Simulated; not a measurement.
**Run report: Hf, geometry relaxation**

- system: Hf (P6₃/mmc, 2 atoms in the cell)
- method: DFT, PBEsol, PAW with the program's default frozen-core files, scalar-relativistic, no spin polarisation

The structure was built on a prototype by a generator; it need not be a known phase. It belongs to a series of runs on one base structure; here: bulk cell relaxed. Figures and captions count atoms from 1; the log counts them from 0 in places.

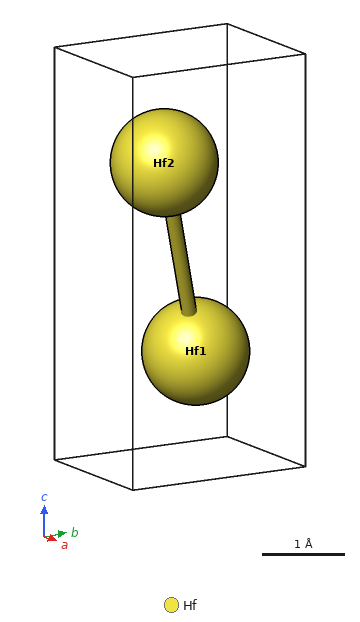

**Figure 1.** The structure as given in the input (ball-and-stick view of the cell of the calculation, seen slightly off an axis; atoms are numbered from 1 in the order of the input). An atom can appear more than once, as a periodic image. Near neighbours in the periodic cell (some may lie outside the picture): Hf has 12 Hf at 3.15 to 3.17 Å.

**Input**
```yaml
crystal:
  lattice:
    - [3.1687855324, 0.0, 0.0]
    - [-1.5843927662, 2.7442487702, 0.0]
    - [0.0, 0.0, 5.1334325625]
  atoms:
    - { symbol: Hf, position: [0.3333333333, 0.6666666667, 0.25] }
    - { symbol: Hf, position: [0.6666666667, 0.3333333333, 0.75] }
kpoints:
  mp_grid: { grid: [16, 16, 9] }
scf:
  occupations: { method: fermi_dirac, width: 0.05 }
hamiltonian:
  xc: pbesol
  pseudopotentials: { kind: paw }
output:
  forces: true
  stress: true
relax:
  f_tol: 0.005
  max_steps: 40
  cell: {}
```

Run on 2 threads of Arm Neoverse V2, 24 GiB of memory available, shared host.

Launch command:
```bash
dft run input.yaml --threads 2 --pin off --max-ram 4096MiB --backend cpu --events-out ev --progress --plain --runs-dir out
```

**What the program printed**
```
Engine: dft, aarch64-unknown-linux-gnu
Pseudopotentials: kind: paw
Pseudopotential: Hf, paw, valence charge 26, recommended cutoff 420 eV (normal), Hf.paw
Functional definition: PBEsol
  exchange = pbesol_x
  correlation = pbesol_c
Crystal: 2 atoms, lattice volume = 44.640 Å³
Basis set: ecut = 420 eV, 881 PW (Γ), exchange–correlation on 48×48×72 points (8 copies of the dense FFT grid, shifted against one another)
Bands: 32, of which v1, the nominal top of the filled ones, is band 26 counted from 1 (25 counted from 0)
Symmetry: 24 space group operations
Space group: P63/mmc (ITA 194), of the structure as read, at distance tolerance 3.5e-5 Å
k-points: 150 of 2304
Non-local potential: Hf, projectors of the file, l = 0: 3, l = 1: 2, l = 2: 2, l = 3: 3
PAW form: soft (Blöchl's): semilocal exchange-correlation on the pseudo side does not see the compensation charge
PAW frozen core: Hf, regenerated for the run's functional, and the local potential with it (the file was generated under x = pbe(κ = 0.804, μ = 0.2195149727645171), c = pbe(β = 0.06672455060314922))
PAW one-centre angular grid: Hf, 590 points (default); XC on 64 Gauss nodes
Initial density: superposition of atomic densities (neutral atoms: chi_scale 0, normalization atom), corrected by the library's trained network
Initial wavefunctions: pseudopotential atomic-orbital guess
Functional: x = pbesol(κ = 0.804, μ = 0.12345679012345678), c = pbesol(β = 0.046)
SCF iter   1: F=—  HF=-31196.034453 eV  |F-HF|=—  |Δ(HF+E_count)|=         —  Δρ=3.01e-3  dr2=1.88e-3  ethr=1.77e-3  ⟨swp⟩=4.6  Hψ=15903  notcnv=0
preconditioner: auto → Kerker (q_TF=auto, 2.799 Å⁻¹)  [metal: Δε(μ)=0.010 eV  Ē_g=17.511 eV  σ=0.050 eV  W_gap=0.05  n_scr=22 (ndim 8)  ℏωp=38.5 eV  f_vac=0.000  D(μ)=1.46/eV (n_scr^D=8)]
SCF iter   2: F=—  HF=-31196.034880 eV  |F-HF|=—  |Δ(HF+E_count)|=   4.27e-4  Δρ=1.79e-3  dr2=6.69e-4  ethr=3.62e-6  ⟨swp⟩=2.2  Hψ=9274  notcnv=0  defer=1
SCF iter   3: F=—  HF=-31196.035067 eV  |F-HF|=—  |Δ(HF+E_count)|=   1.87e-4  Δρ=6.48e-4  dr2=1.47e-4  ethr=1.29e-6  ⟨swp⟩=2.0  Hψ=6980  notcnv=0  defer=1
SCF iter   4: F=—  HF=-31196.035016 eV  |F-HF|=—  |Δ(HF+E_count)|=   5.16e-5  Δρ=1.69e-4  dr2=9.45e-6  ethr=2.84e-7  ⟨swp⟩=2.0  Hψ=8437  notcnv=0  defer=1
SCF iter   5: F=—  HF=-31196.035032 eV  |F-HF|=—  |Δ(HF+E_count)|=   1.64e-5  Δρ=3.35e-5  dr2=3.91e-7  ethr=1.82e-8  ⟨swp⟩=2.0  Hψ=8677  notcnv=0  defer=1
SCF iter   6: F=-31196.035032 eV  HF=-31196.035032 eV  |F-HF|=5.72e-8  |Δ(HF+E_count)|=   4.59e-8  Δρ=1.67e-5  dr2=9.77e-8  ethr=1.92e-10  ⟨swp⟩=5.2  Hψ=18151  notcnv=0
SCF 1 converged in 6 iterations: F = -31196.035032 eV  dr2 = 9.77e-8
  greatest PAW one-centre occupation: 0.998 electrons in one spin orbital (limit 2), on the Hf atom at site 1 (counted from 0), in its partial waves of l = 0
relax step   1: F+E_penalty+E_count = -31196.03503200 eV  Δ(F+E_penalty+E_count) = +0.000e0 eV  max|allowed force component| = 1.480e-16 eV/Å  Δτ_max = 0.0000 Å  P = -3.537 GPa  Ω = 44.640 Å³  (6 SCF iters, dr2 threshold 1.00e-7 eV, accepted)
Crystal: 2 atoms, lattice volume = 41.194 Å³
Basis set: ecut = 420 eV, 797 PW (Γ), exchange–correlation on 48×48×72 points (8 copies of the dense FFT grid, shifted against one another)
Initial density: handed on by an earlier stage of this run
Initial wavefunctions: those handed on with the density
iter 1 solved again at ethr=1.81e-6 eV; its pass at ethr=3.10e-3 eV (dr2=9.41e-4 eV) is discarded
SCF iter   1: F=—  HF=-31196.022607 eV  |F-HF|=—  |Δ(HF+E_count)|=         —  Δρ=2.48e-3  dr2=1.13e-3  ethr=1.81e-6  ⟨swp⟩=2.2  Hψ=28706  notcnv=0
preconditioner: auto → Kerker (q_TF=auto, 2.836 Å⁻¹)  [metal: Δε(μ)=0.015 eV  Ē_g=17.562 eV  σ=0.050 eV  W_gap=0.08  n_scr=22 (ndim 8)  ℏωp=40.1 eV  f_vac=0.000  D(μ)=1.30/eV (n_scr^D=8)]
SCF iter   2: F=—  HF=-31196.022323 eV  |F-HF|=—  |Δ(HF+E_count)|=   2.84e-4  Δρ=1.18e-3  dr2=3.25e-4  ethr=1.81e-6  ⟨swp⟩=2.0  Hψ=8684  notcnv=0
SCF iter   3: F=—  HF=-31196.022338 eV  |F-HF|=—  |Δ(HF+E_count)|=   1.46e-5  Δρ=6.47e-4  dr2=1.25e-4  ethr=6.25e-7  ⟨swp⟩=2.0  Hψ=8100  notcnv=0
SCF iter   4: F=—  HF=-31196.022345 eV  |F-HF|=—  |Δ(HF+E_count)|=   7.12e-6  Δρ=2.52e-4  dr2=2.19e-5  ethr=2.41e-7  ⟨swp⟩=2.0  Hψ=8690  notcnv=0
SCF iter   5: F=—  HF=-31196.022334 eV  |F-HF|=—  |Δ(HF+E_count)|=   1.06e-5  Δρ=4.14e-5  dr2=8.84e-7  ethr=4.22e-8  ⟨swp⟩=2.0  Hψ=8685  notcnv=0
SCF iter   6: F=-31196.022334 eV  HF=-31196.022334 eV  |F-HF|=4.74e-8  |Δ(HF+E_count)|=   1.02e-7  Δρ=8.61e-6  dr2=3.76e-8  ethr=3.85e-10  ⟨swp⟩=5.0  Hψ=20992  notcnv=0
SCF 2 converged in 6 iterations: F = -31196.022334 eV  dr2 = 3.76e-8
relax step   2: F+E_penalty+E_count = -31196.02233428 eV  Δ(F+E_penalty+E_count) = +1.270e-2 eV  max|allowed force component| = 2.776e-16 eV/Å  Δτ_max = 0.0000 Å  P = +5.882 GPa  Ω = 41.194 Å³  energy of the carried Pulay correction = +9.895e-4 eV  (6 SCF iters, dr2 threshold 2.00e-7 eV, rejected (line search))
Crystal: 2 atoms, lattice volume = 43.259 Å³
Basis set: ecut = 420 eV, 845 PW (Γ), exchange–correlation on 48×48×72 points (8 copies of the dense FFT grid, shifted against one another)
iter 1 solved again at ethr=6.45e-7 eV; its pass at ethr=3.10e-3 eV (dr2=3.35e-4 eV) is discarded
SCF iter   1: F=—  HF=-31196.057715 eV  |F-HF|=—  |Δ(HF+E_count)|=         —  Δρ=1.44e-3  dr2=4.09e-4  ethr=6.45e-7  ⟨swp⟩=2.0  Hψ=27108  notcnv=0
preconditioner: auto → Kerker (q_TF=auto, 2.813 Å⁻¹)  [metal: Δε(μ)=0.016 eV  Ē_g=17.595 eV  σ=0.050 eV  W_gap=0.08  n_scr=22 (ndim 8)  ℏωp=39.1 eV  f_vac=0.000  D(μ)=1.46/eV (n_scr^D=8)]
SCF iter   2: F=—  HF=-31196.057604 eV  |F-HF|=—  |Δ(HF+E_count)|=   1.11e-4  Δρ=6.47e-4  dr2=9.81e-5  ethr=6.45e-7  ⟨swp⟩=2.0  Hψ=8691  notcnv=0
SCF iter   3: F=—  HF=-31196.057620 eV  |F-HF|=—  |Δ(HF+E_count)|=   1.61e-5  Δρ=3.65e-4  dr2=3.87e-5  ethr=1.89e-7  ⟨swp⟩=2.0  Hψ=8100  notcnv=0
SCF iter   4: F=—  HF=-31196.057626 eV  |F-HF|=—  |Δ(HF+E_count)|=   5.23e-6  Δρ=1.47e-4  dr2=8.03e-6  ethr=7.44e-8  ⟨swp⟩=2.0  Hψ=8692  notcnv=0
SCF iter   5: F=—  HF=-31196.057620 eV  |F-HF|=—  |Δ(HF+E_count)|=   5.68e-6  Δρ=2.41e-5  dr2=3.24e-7  ethr=1.54e-8  ⟨swp⟩=2.0  Hψ=8687  notcnv=0
SCF iter   6: F=—  HF=-31196.057623 eV  |F-HF|=—  |Δ(HF+E_count)|=   3.30e-6  Δρ=5.29e-6  dr2=1.86e-8  ethr=6.24e-10  ⟨swp⟩=2.0  Hψ=8699  notcnv=0
SCF iter   7: F=—  HF=-31196.057623 eV  |F-HF|=—  |Δ(HF+E_count)|=   1.25e-8  Δρ=1.30e-6  dr2=7.20e-10  ethr=3.57e-11  ⟨swp⟩=2.0  Hψ=7541  notcnv=0
SCF iter   8: F=—  HF=-31196.057623 eV  |F-HF|=—  |Δ(HF+E_count)|=  6.55e-11  Δρ=2.59e-7  dr2=2.05e-11  ethr=1.38e-12  ⟨swp⟩=2.0  Hψ=6044  notcnv=0
SCF iter   9: F=-31196.057623 eV  HF=-31196.057623 eV  |F-HF|=3.64e-12  |Δ(HF+E_count)|=  1.09e-11  Δρ=4.87e-8  dr2=7.84e-13  ethr=1.00e-12  ⟨swp⟩=5.8  Hψ=22565  notcnv=0
SCF 3 converged in 9 iterations: F = -31196.057623 eV  dr2 = 7.84e-13
relax step   3: F+E_penalty+E_count = -31196.05762323 eV  Δ(F+E_penalty+E_count) = -2.259e-2 eV  max|allowed force component| = 1.388e-16 eV/Å  Δτ_max = 0.0000 Å  P = -0.171 GPa  Ω = 43.259 Å³  energy of the carried Pulay correction = +3.879e-4 eV  (9 SCF iters, accepted)
Crystal: 2 atoms, lattice volume = 43.170 Å³
iter 1 solved again at ethr=5.57e-9 eV; its pass at ethr=3.10e-3 eV (dr2=2.89e-6 eV) is discarded
SCF iter   1: F=—  HF=-31196.057972 eV  |F-HF|=—  |Δ(HF+E_count)|=         —  Δρ=1.77e-4  dr2=5.29e-6  ethr=5.57e-9  ⟨swp⟩=3.1  Hψ=26656  notcnv=0
preconditioner: auto → Kerker (q_TF=auto, 2.814 Å⁻¹)  [metal: Δε(μ)=0.027 eV  Ē_g=17.565 eV  σ=0.050 eV  W_gap=0.14  n_scr=22 (ndim 8)  ℏωp=39.2 eV  f_vac=0.000  D(μ)=1.44/eV (n_scr^D=8)]
SCF iter   2: F=—  HF=-31196.057975 eV  |F-HF|=—  |Δ(HF+E_count)|=   2.73e-6  Δρ=1.01e-4  dr2=2.10e-6  ethr=5.57e-9  ⟨swp⟩=2.3  Hψ=8104  notcnv=0
SCF iter   3: F=—  HF=-31196.057975 eV  |F-HF|=—  |Δ(HF+E_count)|=   9.27e-8  Δρ=2.51e-5  dr2=2.58e-7  ethr=4.03e-9  ⟨swp⟩=2.0  Hψ=7357  notcnv=0
SCF iter   4: F=-31196.057975 eV  HF=-31196.057975 eV  |F-HF|=2.48e-8  |Δ(HF+E_count)|=   2.59e-7  Δρ=1.26e-5  dr2=4.60e-8  ethr=3.85e-10  ⟨swp⟩=4.9  Hψ=18323  notcnv=0
SCF 4 converged in 4 iterations: F = -31196.057975 eV  dr2 = 4.60e-8
relax step   4: F+E_penalty+E_count = -31196.05797480 eV  Δ(F+E_penalty+E_count) = -3.516e-4 eV  max|allowed force component| = 2.776e-17 eV/Å  Δτ_max = 0.0000 Å  P = +0.070 GPa  Ω = 43.170 Å³  energy of the carried Pulay correction = +4.135e-4 eV  (4 SCF iters, dr2 threshold 2.00e-7 eV, accepted)
Crystal: 2 atoms, lattice volume = 43.196 Å³
iter 1 solved again at ethr=2.19e-10 eV; its pass at ethr=3.10e-3 eV (dr2=1.14e-7 eV) is discarded
SCF iter   1: F=—  HF=-31196.057975 eV  |F-HF|=—  |Δ(HF+E_count)|=         —  Δρ=3.13e-5  dr2=2.50e-7  ethr=2.19e-10  ⟨swp⟩=3.0  Hψ=26309  notcnv=0
preconditioner: auto → Kerker (q_TF=auto, 2.814 Å⁻¹)  [metal: Δε(μ)=0.025 eV  Ē_g=17.566 eV  σ=0.050 eV  W_gap=0.12  n_scr=22 (ndim 8)  ℏωp=39.1 eV  f_vac=0.000  D(μ)=1.44/eV (n_scr^D=8)]
SCF iter   2: F=—  HF=-31196.057978 eV  |F-HF|=—  |Δ(HF+E_count)|=   3.28e-6  Δρ=1.62e-5  dr2=8.21e-8  ethr=2.19e-10  ⟨swp⟩=2.0  Hψ=8688  notcnv=0
SCF iter   3: F=—  HF=-31196.057978 eV  |F-HF|=—  |Δ(HF+E_count)|=   1.04e-8  Δρ=6.98e-6  dr2=1.82e-8  ethr=4.53e-11  ⟨swp⟩=4.0  Hψ=22706  notcnv=0
SCF iter   4: F=-31196.057978 eV  HF=-31196.057978 eV  |F-HF|=1.78e-9  |Δ(HF+E_count)|=   6.33e-9  Δρ=3.06e-6  dr2=3.00e-9  ethr=3.51e-11  ⟨swp⟩=4.8  Hψ=17621  notcnv=0
SCF 5 converged in 4 iterations: F = -31196.057978 eV  dr2 = 3.00e-9
relax step   5: F+E_penalty+E_count = -31196.05797810 eV  Δ(F+E_penalty+E_count) = -3.300e-6 eV  max|allowed force component| = 2.035e-16 eV/Å  Δτ_max = 0.0000 Å  P = +0.003 GPa  Ω = 43.196 Å³  energy of the carried Pulay correction = +4.062e-4 eV  (4 SCF iters, dr2 threshold 2.35e-8 eV, accepted)
Initial wavefunctions: pseudopotential atomic-orbital guess (no wavefunctions were taken with the density)
iter 1 solved again at ethr=5.14e-9 eV; its pass at ethr=3.10e-3 eV (dr2=2.67e-6 eV) is discarded
SCF iter   1: F=—  HF=-31196.057584 eV  |F-HF|=—  |Δ(HF+E_count)|=         —  Δρ=4.04e-5  dr2=9.27e-8  ethr=5.14e-9  ⟨swp⟩=3.9  Hψ=32255  notcnv=0
preconditioner: auto → Kerker (q_TF=auto, 2.814 Å⁻¹)  [metal: Δε(μ)=0.024 eV  Ē_g=17.566 eV  σ=0.050 eV  W_gap=0.12  n_scr=22 (ndim 8)  ℏωp=39.1 eV  f_vac=0.000  D(μ)=1.44/eV (n_scr^D=8)]
SCF iter   2: F=—  HF=-31196.057587 eV  |F-HF|=—  |Δ(HF+E_count)|=   2.81e-6  Δρ=3.15e-5  dr2=2.05e-7  ethr=1.78e-10  ⟨swp⟩=3.1  Hψ=10776  notcnv=0
SCF iter   3: F=—  HF=-31196.057587 eV  |F-HF|=—  |Δ(HF+E_count)|=   5.04e-8  Δρ=1.75e-5  dr2=5.16e-8  ethr=1.78e-10  ⟨swp⟩=2.0  Hψ=8409  notcnv=0
SCF iter   4: F=—  HF=-31196.057587 eV  |F-HF|=—  |Δ(HF+E_count)|=   2.71e-9  Δρ=2.38e-6  dr2=1.27e-9  ethr=9.93e-11  ⟨swp⟩=3.0  Hψ=8907  notcnv=0
SCF iter   5: F=—  HF=-31196.057587 eV  |F-HF|=—  |Δ(HF+E_count)|=  2.47e-10  Δρ=5.06e-7  dr2=3.51e-11  ethr=2.44e-12  ⟨swp⟩=2.0  Hψ=8698  notcnv=0
SCF iter   6: F=-31196.057587 eV  HF=-31196.057587 eV  |F-HF|=3.64e-12  |Δ(HF+E_count)|=  4.73e-11  Δρ=5.19e-8  dr2=3.72e-13  ethr=1.00e-12  ⟨swp⟩=6.5  Hψ=24974  notcnv=0
SCF 6 converged in 6 iterations: F = -31196.057587 eV  dr2 = 3.72e-13
relax step   6: F+E_penalty+E_count = -31196.05758669 eV  Δ(F+E_penalty+E_count) = +3.914e-4 eV  max|allowed force component| = 1.480e-16 eV/Å  Δτ_max = 0.0000 Å  P = +0.001 GPa  Ω = 43.196 Å³  stress off target by 4.38e-3 GPa  SCF on the basis re-selected at this cell (its energy is not comparable with the rows above)  (6 SCF iters)
```

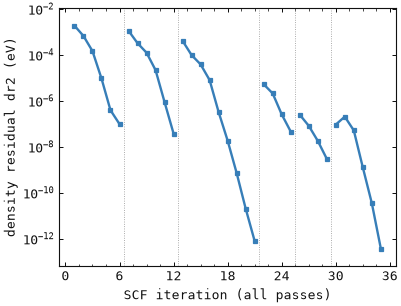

**Figure 2.** Convergence of the self-consistent field: density residual dr2 against the SCF iteration. The dotted lines part the SCF passes of the relaxation: geometry steps, rejected trials and re-solves on a re-selected basis. The 6 passes take 4 to 9 iterations each, 35 in all.

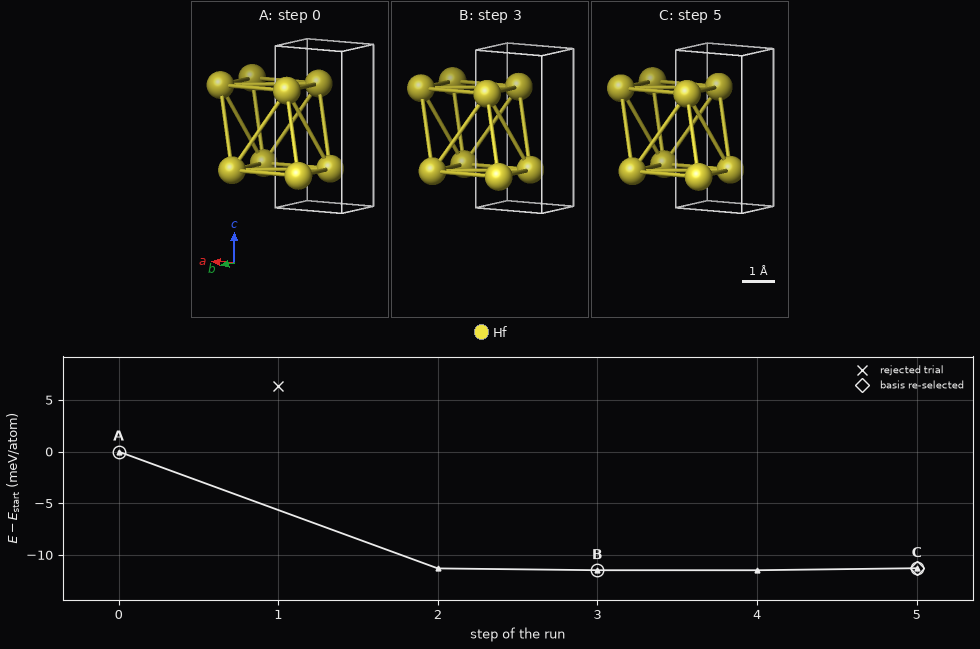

**Figure 3.** Frames of the relaxation (ball-and-stick view of the cell of the calculation, repeated 2 × 2 × 1, seen at an oblique angle) above the curves, on which the letters mark them (the first geometry is step 0 here and step 1 in the log).

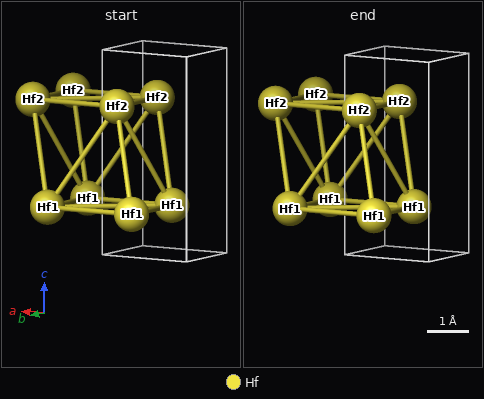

**Figure 4.** Before (left) and after (right) the relaxation, at one scale (ball-and-stick view of the cell of the calculation, repeated 2 × 2 × 1, seen at an oblique angle). The energy falls by 11.5 meV per atom in 4 geometry steps. All forces vanish by symmetry, so only the cell relaxes. Pressure: −3.54 GPa at the start and 0.00 GPa at the end. The line search rejected the trial step at point 1 (counted from 0) and went back. No atom moves by more than 0.005 Å relative to the cell. Cell: a = b 3.169 → 3.159 Å (−0.3 %), c 5.133 → 4.999 Å (−2.6 %). Volume −3.2 %. Among the contacts that change: Hf1–Hf2 3.152 → 3.094 Å, Hf1–Hf1 3.169 → 3.159 Å. The space group stays P6_3/mmc (No. 194). A last SCF at the same geometry on a re-selected plane-wave basis shifts the energy by +0.2 meV per atom. (Atoms are counted from 1 in the order of the input.)

```
basis re-selected at this cell: Δ(F+E_penalty+E_count) = +3.914e-4 eV, ΔP = -0.002 GPa vs the last step (what re-selecting the basis moved, of the pressure what is left beyond the Pulay correction that the steps carried, after the strain that the cell walked since its last selection, with what the two solves' SCF thresholds leave and, on support functions, any second-order correction that the steps lacked; it is no measure of the basis error at this ecutwfc). This SCF's stress stands 4.38e-3 GPa from its target on what of the cell is left free (relax.cell.stress_tol is 5.00e-2 GPa) and its largest allowed force component is 1.48e-16 eV/Å (relax.f_tol is 5.00e-3 eV/Å): within both
SCF converged after 6 iterations
Free energy (F): -31196.057587 eV
Harris-Foulkes:  -31196.057587 eV  (|F-HF|=3.64e-12)
Internal energy: -31196.045392 eV  (E = F + TS)
E sigma→0 (E₀):  -31196.051489 eV
Entropy (-TS):   -0.012195 eV (-6.097 meV/atom)
Fermi energy:    20.527962 eV
--- Per-component energies (eV) ---
  E_band       = 109.385145
  E_kinetic    = 851.396742
  E_local      = -9966.694532  (includes V_loc(G=0)·N_el)
  E_nonlocal   = -2477.137229
  E_hartree    = 4699.252636
  E_xc         = -596.353477
  E_vxc        = -533.021944  (∫ρ·V_xc dr)
  E_paw        = -13615.302368  (= ΣΔE_a)
  E_vpaw       = 2836.336831  (= ΣTr[D̂ρ^β])
  E_aug_tail   = -0.000003  (compensation charges beyond the density's cutoff)
  E_ewald      = -10093.709345
  E_core_change = 2.502183  (= ΣΔE_core)
  E_smearing   = -0.012195  (= −TS)
  E_closure    = -0.000000  (closes the sum)
  Σ components = -31196.057587   (vs F -31196.057587, Δ=0.00e0)
--- Forces (eV/Å), atoms counted from 1 ---
  atom   1  Hf     0.00000000    -0.00000000     0.00000000
  atom   2  Hf     0.00000000     0.00000000     0.00000000
  max |Σ_I F_I| component: 1.85e-17 eV/Å
--- Stress (GPa, compression-positive) ---
        0.003988       0.000000       0.000000
        0.000000       0.003988       0.000000
        0.000000       0.000000      -0.004382
  P = ⅓ Tr σ = 0.0012 GPa (0.012 kbar)
--- Relaxed structure (5 steps of the walk, 4 accepted, 1 SCFs on fresh bases) ---
  F+E_penalty+E_count = -31196.05758669 eV   max|allowed force component| = 1.480e-16 eV/Å   (the final SCF, on the basis selected at the relaxed cell)
  cell:  # Å, volume = 43.1964 Å³
    - [3.158865672893841, -8.96033076191342e-37, 0.0]
    - [-1.5794328364469206, 2.735657919868691, 0.0]
    - [0.0, 0.0, 4.998671131779502]
  atoms:
    - { symbol: Hf, position: [0.33333333333333326, 0.6666666666666665, 0.24999999999999994] }
    - { symbol: Hf, position: [0.6666666666666665, 0.33333333333333326, 0.7499999999999997] }
```

**Trajectory as extended XYZ (Å, eV, eV/Å), 6 frames, from step=1 to step=6**
```
2
Lattice="3.1688 0.0000 0.0000 -1.5844 2.7442 0.0000 0.0000 0.0000 5.1334" Properties=species:S:1:pos:R:3:forces:R:3 step=1 energy=-31196.03503 pressure_GPa=-3.54
Hf    0.0000    1.8295    1.2834    0.0000   0.0000   0.0000
Hf    1.5844    0.9147    3.8501    0.0000   0.0000   0.0000
2
Lattice="3.1168 0.0000 0.0000 -1.5584 2.6992 0.0000 0.0000 0.0000 4.8965" Properties=species:S:1:pos:R:3:forces:R:3 step=2 energy=-31196.02233 pressure_GPa=5.88 accepted=F
Hf    0.0000    1.7995    1.2241    0.0000   0.0000   0.0000
Hf    1.5584    0.8997    3.6724    0.0000   0.0000   0.0000
2
Lattice="3.1550 0.0000 0.0000 -1.5775 2.7323 0.0000 0.0000 0.0000 5.0183" Properties=species:S:1:pos:R:3:forces:R:3 step=3 energy=-31196.05762 pressure_GPa=-0.17
Hf    0.0000    1.8215    1.2546    0.0000   0.0000   0.0000
Hf    1.5775    0.9108    3.7637    0.0000   0.0000   0.0000
2
Lattice="3.1576 0.0000 0.0000 -1.5788 2.7345 0.0000 0.0000 0.0000 4.9997" Properties=species:S:1:pos:R:3:forces:R:3 step=4 energy=-31196.05797 pressure_GPa=0.07
Hf    0.0000    1.8230    1.2499    0.0000   0.0000   0.0000
Hf    1.5788    0.9115    3.7498    0.0000   0.0000   0.0000
2
Lattice="3.1589 0.0000 0.0000 -1.5794 2.7357 0.0000 0.0000 0.0000 4.9987" Properties=species:S:1:pos:R:3:forces:R:3 step=5 energy=-31196.05798 pressure_GPa=0.00
Hf    0.0000    1.8238    1.2497    0.0000   0.0000   0.0000
Hf    1.5794    0.9119    3.7490    0.0000   0.0000   0.0000
2
Lattice="3.1589 0.0000 0.0000 -1.5794 2.7357 0.0000 0.0000 0.0000 4.9987" Properties=species:S:1:pos:R:3:forces:R:3 step=6 energy=-31196.05759 pressure_GPa=0.00
Hf    0.0000    1.8238    1.2497    0.0000   0.0000   0.0000
Hf    1.5794    0.9119    3.7490    0.0000   0.0000   0.0000
```

**Results in brief**

- outcome: converged
- space group (tolerance 0.01 Å): P6₃/mmc (194)
- electrons treated: 52
- free energy: −31196.0576 eV
- Fermi energy: 20.528 eV
- pressure: 0.00 GPa
- final volume: 43.20 Å³
- largest force (length of the vector) at the end: under 0.001 eV/Å
- final cell: a = 3.159 Å, b = 3.159 Å, c = 4.999 Å, α = 90.00°, β = 90.00°, γ = 120.00°
- wall time: 23 s (CPU time 45 s)
- peak memory: 0.45 GiB

Spin–orbit coupling is left out, which matters for Hf.
